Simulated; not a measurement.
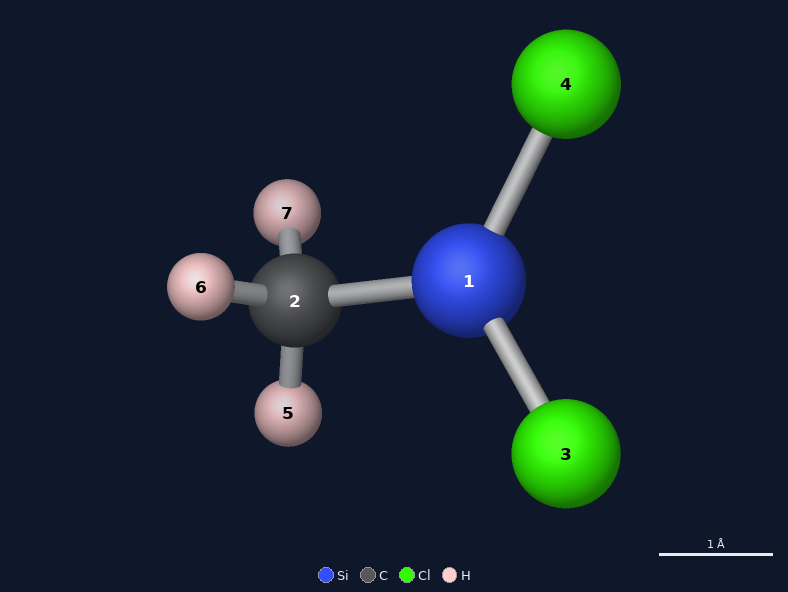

Orthographic view with a scale bar. The species has charge +1 and is a spin singlet. The geometry was computed by an optimisation with PBE0-D4/def2-TZVP. No frequency run is at hand to confirm it as a minimum.

Give an XYZ file in the frame of the picture: x to the right, y up, z towards the viewer, origin at the mean of the atomic positions.

```xyz
7
CH3Cl2Si
Si   0.77   0.09   0.45
C   -0.77  -0.09  -0.48
Cl   1.64  -1.45   1.31
Cl   1.64   1.83   0.69
H   -0.83  -1.09  -0.93
H   -1.61   0.03   0.22
H   -0.84   0.69  -1.25
```

Run time: a run of the PBE0-D4/def2-TZVP calculation behind this (7 atoms in its input) took 19 s on 2 threads of Arm Neoverse V2. The host was shared, so the time is rough. The program was a development build.
